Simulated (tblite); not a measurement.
# Run report: C2H8NSi, frequency calculation

The run: frequency calculation of C2H8NSi, multiplicity 2. Method and program: GFN2-xTB harmonic vibrations, gas phase (tblite 0.8.0).

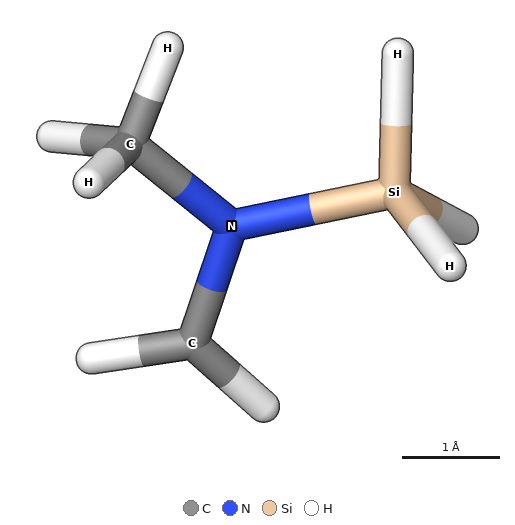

**Figure 1.** The input geometry (stick view, seen at a tilt).

Key numbers

```json
{"quantity": "outcome", "value": "converged"}
{"quantity": "total energy", "value": "−352.7166 eV"}
{"quantity": "zero-point energy", "value": "56.4860 kcal/mol"}
{"quantity": "hardware", "value": "1 CPU thread, shared host"}
{"quantity": "peak memory", "value": "0.36 GiB"}
```

Input
```
{"job": {"kind": "ir", "xc": "GFN2-xTB", "basis": "xTB"}, "charge": 0, "multiplicity": 2}
C     -0.204256     1.376126     0.255656
N     -0.011920     0.021224     0.247628
C     -1.210316    -0.769206     0.385754
Si     1.513034    -0.671002    -0.212544
H     -1.140584     1.768117     0.600294
H      0.656097     2.008647     0.190072
H     -1.841132    -0.690869    -0.505048
H     -0.951495    -1.814642     0.534420
H     -1.791336    -0.422294     1.243830
H      1.385178    -2.086872     0.122445
H      1.819362    -0.506944    -1.643427
H      2.541715     0.027660     0.562239
```

The first line tells a small driver script what to run in tblite; the rest is the geometry in Å.

Run as:
```bash
OMP_NUM_THREADS=1 python <driver script> task.json out
```

Output
```
mode    cm-1     km/mol
  1      71.3      1.54
  2     139.4      0.07
  3     249.8      8.90
  4     303.5      1.64
  5     312.4      9.30
  6     358.7     32.69
  7     404.7      4.61
  8     530.7     56.57
  9     609.9     86.26
 10     691.2     28.16
 11     715.7    188.73
 12     799.4    173.86
 13     829.5    385.49
 14    1002.3      6.30
 15    1066.4     18.01
 16    1092.0      0.14
 17    1258.2     59.13
 18    1341.3      4.92
 19    1413.4      0.62
 20    1433.5      2.86
 21    1476.1      3.00
 22    1497.4      5.88
 23    2158.8    374.74
 24    2235.9    243.09
 25    2276.6    287.69
 26    2928.9     41.87
 27    2965.5     41.72
 28    3032.4     23.39
 29    3133.1     22.53
 30    3184.8     50.49
ZPE 236.338  H(298)-E 257.500  G(298)-E 157.029 kJ/mol  S 336.98 J/(mol K)
```

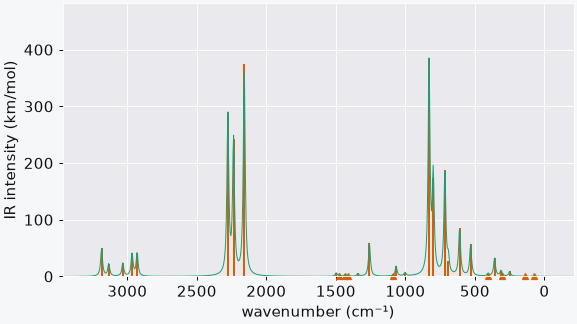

**Figure 2.** Harmonic infrared spectrum, unscaled: sticks (degenerate modes added up, dark ones marked on the axis) with a Lorentzian envelope of 16 cm⁻¹ full width, scaled to the tallest stick. 30 modes from 71 to 3185 cm⁻¹, none imaginary. The strongest line is at 830 cm⁻¹ (385 km/mol).

The GFN2-xTB harmonic vibrations run behind this (12 atoms in its input) took 0.3 s on one thread of Arm Neoverse V1. The machine was shared with other jobs.
